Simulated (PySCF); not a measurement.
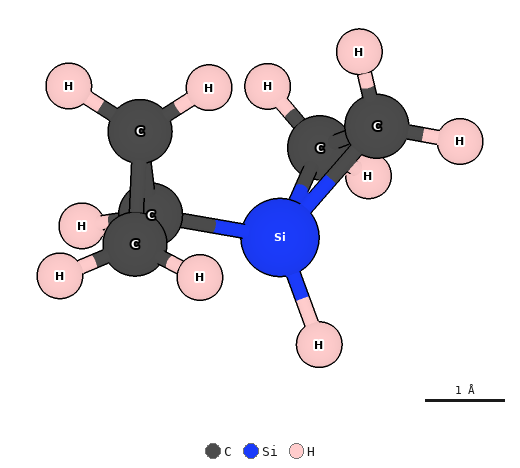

Figure 1. The structure as given in the input (ball-and-stick view, seen at a tilt). Bond lengths as drawn: C–C 1.49 to 1.54 Å, C–H 1.08 Å, C–Si 1.88 Å and H–Si 1.46 Å.

## Run report: C5H10Si, NMR shielding calculation

The run: NMR shielding calculation of C5H10Si, SMILES C1CC1[SiH]1CC1. Method and program: GIAO PBE0/pcSseg-1 NMR shielding, non-relativistic, gas phase (PySCF 2.14.0).

The geometry comes from this level: GFN2-xTB, NEB image 6 of 0 to 8. It belongs to a series of runs on one base structure; here: NEB image 6 of 0 to 8. Figures and captions count atoms from 1; the log counts them from 0 in places.

Input
```
{"job": {"kind": "nmr", "xc": "PBE0", "basis": "pcSseg-1", "pop": false}, "charge": 0, "multiplicity": 1}
C      2.221900    -0.546500    -0.105200
C      1.681100     0.702300     0.504400
C      0.895100    -0.577400     0.604400
Si    -0.703300    -0.778600    -0.360600
C     -2.280200    -0.013100     0.332100
C     -1.667700     0.764900    -0.848800
H      2.237900    -0.633000    -1.181300
H      3.064000    -1.023400     0.375400
H      1.318800     1.473400    -0.158400
H      2.156000     1.085300     1.395500
H      0.919300    -1.052100     1.578700
H     -0.787800    -1.958600    -1.210900
H     -3.242800    -0.465000     0.141400
H     -2.270700     0.499000     1.283900
H     -1.290700     1.749400    -0.608900
H     -2.258300     0.782400    -1.753000
```

The first line tells a small driver script what to run in PySCF; the rest is the geometry in Å.

Command:
```bash
OMP_NUM_THREADS=1 python <driver script> task.json out
```

The program's output
```
coarse grid: 13256 points
cycle   1  E = -485.4796857679  dE =  7.153e-01  |g| = 4.640e-01  |ddm| = 3.535e+00
cycle   2  E = -485.4368041989  dE =  4.288e-02  |g| = 6.115e-01  |ddm| = 1.017e+00
cycle   3  E = -485.5395034854  dE = -1.027e-01  |g| = 4.920e-02  |ddm| = 6.454e-01
cycle   4  E = -485.5399724953  dE = -4.690e-04  |g| = 3.032e-02  |ddm| = 8.634e-02
cycle   5  E = -485.5402136368  dE = -2.411e-04  |g| = 4.722e-03  |ddm| = 3.195e-02
cycle   6  E = -485.5402187421  dE = -5.105e-06  |g| = 1.105e-03  |ddm| = 5.783e-03
final grid: 121688 points
cycle   7  E = -485.5769853314  dE = -3.119e-05  |g| = 8.662e-03  |ddm| = 2.468e-02
cycle   8  E = -485.5769733736  dE =  1.196e-05  |g| = 1.105e-02  |ddm| = 1.686e-02
cycle   9  E = -485.5770049710  dE = -3.160e-05  |g| = 5.365e-04  |ddm| = 9.634e-03
cycle  10  E = -485.5770050317  dE = -6.069e-08  |g| = 2.715e-04  |ddm| = 9.325e-04
cycle  11  E = -485.5770050513  dE = -1.961e-08  |g| = 5.278e-05  |ddm| = 3.080e-04
cycle  12  E = -485.5770050520  dE = -6.232e-10  |g| = 1.676e-05  |ddm| = 6.560e-05
```

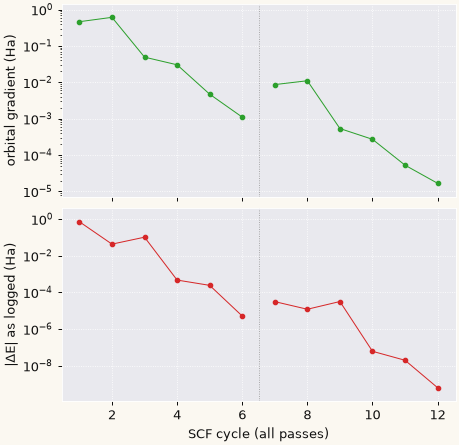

Figure 2. Convergence of the self-consistent field: orbital gradient and size of the energy change against the SCF cycle. The dotted line marks the change from a coarse to the final integration grid. The first 6 cycles use a coarse grid, the final grid takes over at cycle 7, and the field converges after 12 cycles in all.

```
converged SCF energy = -485.5770050520

GIAO shielding tensors (ppm)
atom      isotropic    diamagn.    paramagn.     s11        s22        s33       span
  0 C      181.897     254.455     -72.558    153.316    176.109    216.266     62.950
  1 C      180.560     250.620     -70.060    149.647    176.385    215.649     66.002
  2 C      193.105     253.022     -59.917    159.461    189.174    230.680     71.220
  3 Si     462.465     881.982    -419.518    338.979    346.612    701.802    362.824
  4 C      190.218     256.067     -65.849    170.241    185.205    215.208     44.968
  5 C      190.519     255.206     -64.687    169.772    184.687    217.098     47.327
  6 H       31.342      31.764      -0.422     25.077     28.921     40.028     14.950
  7 H       31.007      30.296       0.711     24.836     26.356     41.829     16.993
  8 H       31.437      32.117      -0.679     24.806     30.068     39.439     14.633
  9 H       31.151      30.489       0.661     25.109     26.361     41.981     16.872
 10 H       31.694      31.663       0.031     23.606     28.691     42.786     19.179
 11 H       28.460      29.384      -0.923     22.129     26.054     37.198     15.069
 12 H       31.187      30.324       0.863     25.456     26.709     41.396     15.939
 13 H       31.066      32.367      -1.301     25.861     27.880     39.458     13.597
 14 H       31.303      32.859      -1.555     26.382     28.302     39.225     12.843
 15 H       31.385      30.924       0.461     25.518     27.018     41.619     16.102
```

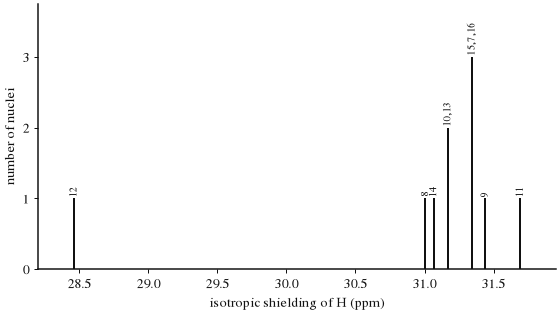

Figure 3. Isotropic shieldings of the hydrogen nuclei in this fixed geometry, labelled by atom number; shielding grows to the right, so chemical shift grows to the left. The least shielded is H12 (28.5 ppm), the most shielded H11 (31.7 ppm).

Summary

- outcome: converged
- total energy: −485.577005 hartree
- HOMO: −6.64 eV
- LUMO: 0.65 eV
- dipole moment: 0.84 D
- isotropic shielding, C: 180.6 to 193.1 ppm
- isotropic shielding, Si: 462.5 ppm
- isotropic shielding, H: 28.5 to 31.7 ppm
- hardware: 1 CPU thread, shared host
- wall time: 51 s
- peak memory: 0.8 GiB

Hardware: one thread of Intel Xeon at 2.5 GHz. The machine was shared with other jobs.
